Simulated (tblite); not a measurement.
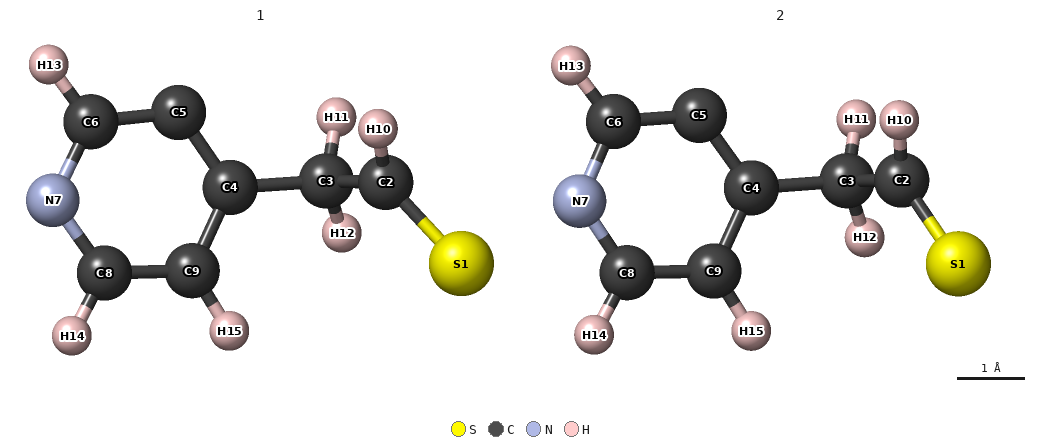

Two geometries of C$_{7}$H$_{6}$NS (multiplicity 2), drawn at one scale. One is the start of a relaxation, the other its converged end. The picture is a ball-and-stick view, seen face on.

Method: GFN2-xTB geometry optimisation, gas phase (tblite 0.8.0). 

Q: Which geometry has the lower energy?

A: Structure 2 is the relaxed one. The energy falls by 6.18 kcal/mol in 66 geometry steps. S1 moves most after the best rigid fit: 0.44 Å. By element the largest moves are S 0.44 Å, H 0.21 Å, N 0.11 Å, C 0.10 Å. Some distances before and after: S1–C2 1.693 → 1.615 Å, N7–C8 1.355 → 1.315 Å, C6–N7 1.347 → 1.327 Å, C2–H10 1.103 → 1.086 Å. Bond angles that change, for instance: C5–C6–N7 123.6° → 118.7°, C2–C3–C4 111.5° → 107.0°, C6–N7–C8 116.7° → 120.6°.

The GFN2-xTB geometry optimisation behind this (15 atoms in its input) needed 0.47 s of wall time on one thread of Arm Neoverse V1, with a peak memory of 0.18 GiB. The host was shared, so the time is rough.
